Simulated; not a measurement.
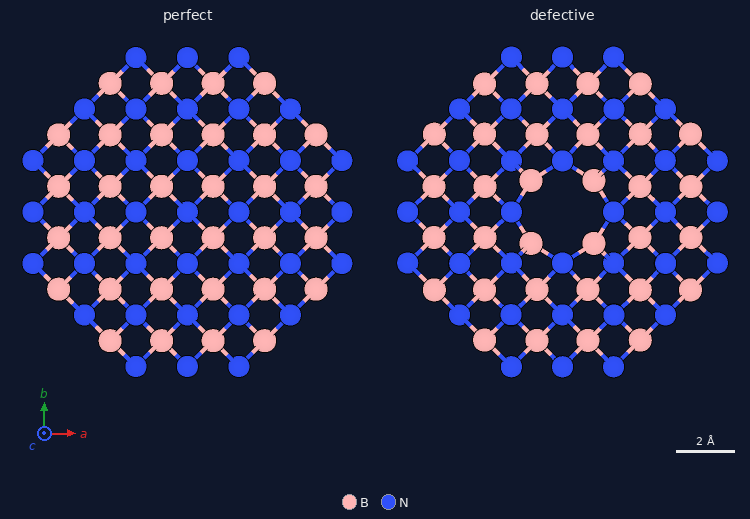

Left: perfect BN. Right: the same region with one point defect, after relaxing the atoms in a supercell of 64 sites. Style: ball-and-stick. Shown: the atoms within 6.0 Å of one point, in a slice 5.0 Å thick across the line of sight, along the c axis.

Method: DFT, PBEsol, PAW, plane waves. Settings: plane-wave cutoff 420 eV; k-point mesh 1 × 1 × 1; mesh shifted by (0.25, 0.25, 0.25); no spin polarisation. Fermi-Dirac smearing of 0.01 eV. A uniform background neutralises the charged cell. The axes drawn are those of the host's conventional cell.

### Which defect is it?

A nitrogen atom is taken out (a vacancy).

The charge state of the cell is +3.

### What does the relaxation do around it?

Around the empty N site the host had 4 B at 1.56 Å; after relaxation the nearest atoms are 4 B at 1.91 Å. Of the host's atoms, a boron atom moves furthest from its site, by 0.35 Å.

Limits of the set-up: the periodic images lie only 7.2 Å apart, so the values are limited by the cell's size; the cell is charged, on a uniform background, and energies carry no finite-size correction.

Cost: the PBEsol relaxation behind this (63 atoms in its input) took 38 s on one NVIDIA H100 GPU, with 2 threads of AMD EPYC 7R13. Launch command: `dft run in.yaml --threads 2 --pin off --max-ram 30400MiB --runs-dir r --events-out ev --progress --plain --backend cuda --devices 0, --max-vram 18GiB`. The machine was shared, so the time is rough. The program was a development build.
